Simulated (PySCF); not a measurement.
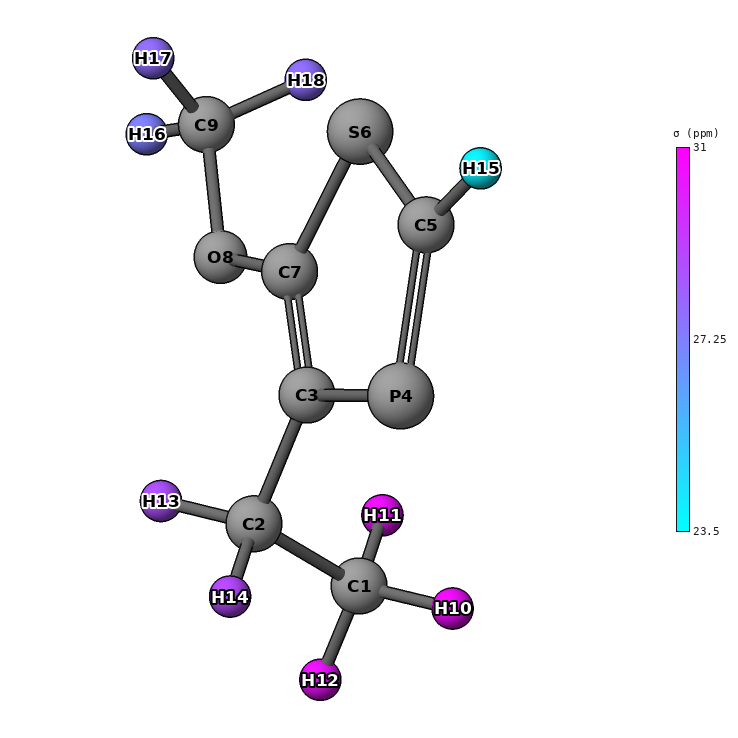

Atoms are coloured by their isotropic NMR shieldings (H only, the others grey). Computed geometry: GFN2-xTB optimisation. No frequency run is at hand to confirm it as a minimum. Properties computed with GIAO PBE0/pcSseg-1 NMR shielding, non-relativistic, gas phase (PySCF 2.14.0).

List the isotropic NMR shieldings of the H atoms.

```
atom  σ (ppm)
 H10    30.60
 H11    30.49
 H12    30.43
 H13    28.62
 H14    28.82
 H15    23.91
 H16    27.23
 H17    27.78
 H18    27.73
```

The geometry is semi-empirical. Around P such bond lengths and angles can be off by a tenth of an ångström or more and by several degrees, and values that hang on the shape move with them.

Cost: the PBE0/pcSseg-1 NMR shielding run behind this (18 atoms in its input) took 2.5 min of wall time on one thread (processor not recorded).
